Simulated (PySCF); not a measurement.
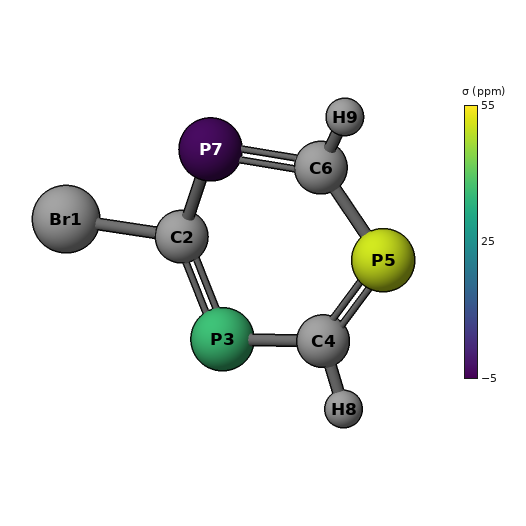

Atoms are coloured by their isotropic NMR shieldings (P only, the others grey). Geometry: a frame of a GFN2-xTB molecular-dynamics simulation, not a minimum. Properties computed with GIAO PBE0/pcSseg-1 NMR shielding, non-relativistic, gas phase (PySCF 2.14.0).

Give the isotropic NMR shieldings of the P atoms atom by atom.

```
atom  σ (ppm)
  P3     36.1
  P5     50.3
  P7     −3.4
```

Timing: the PBE0/pcSseg-1 NMR shielding run behind this (9 atoms in its input) took 71 s (wall time) on one thread (processor not recorded).
